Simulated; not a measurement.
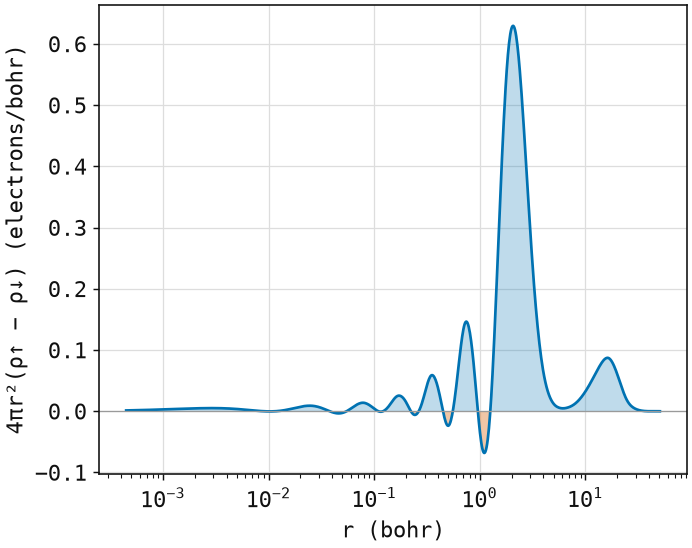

System: atomic copernicium (Cn), configuration [Rn] 5f14 6d10 6f1 7s1 (high spin). Theory: scalar-relativistic Kohn-Sham, PBEsol, spin-polarised, spherical densities, finite nucleus (computed with the in-house radial solver).

The plot shows the radial spin density.

Describe it and give its main numbers.

Answer. The curve integrates to 2 unpaired electrons, held by 6f (+1) and 7s (+1). Its largest value, 0.630 electrons/bohr, lies near r = 2.1 bohr. Regions of the opposite sign hold 0.015 electrons in all, from the polarisation of filled shells.

The run behind this took 6 s on one thread (processor not recorded).
